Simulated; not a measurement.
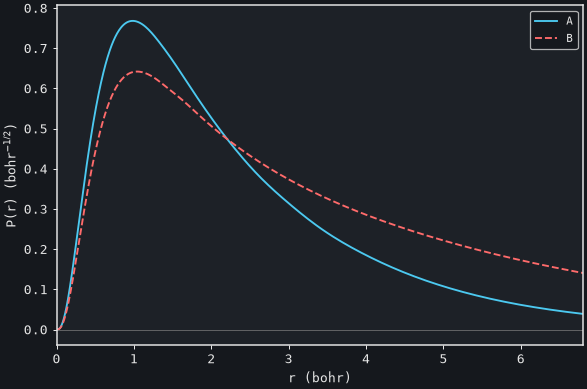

The neutral titanium atom was computed in two configurations: [Ar] 3d2 4s2; [Ar] 3d4. Level of theory: scalar-relativistic Kohn-Sham, SCAN, spin-unpolarised, spherical densities, finite nucleus. Computed with the in-house radial solver.

The plot shows P(r) = r R(r) of the 3d orbital in both runs (large components where relativistic).

Which curve belongs to which run?

A is [Ar] 3d2 4s2 (⟨r⟩ = 1.63 bohr, eigenvalue −4.05 eV); B is [Ar] 3d4 (⟨r⟩ = 2.43 bohr, eigenvalue −0.934 eV). The orbital is smaller where the other electrons screen the nucleus less.

Run times: of two timed runs behind this, the shorter needed 0.11 s of wall time and the longer 0.14 s, on one thread (processor not recorded).
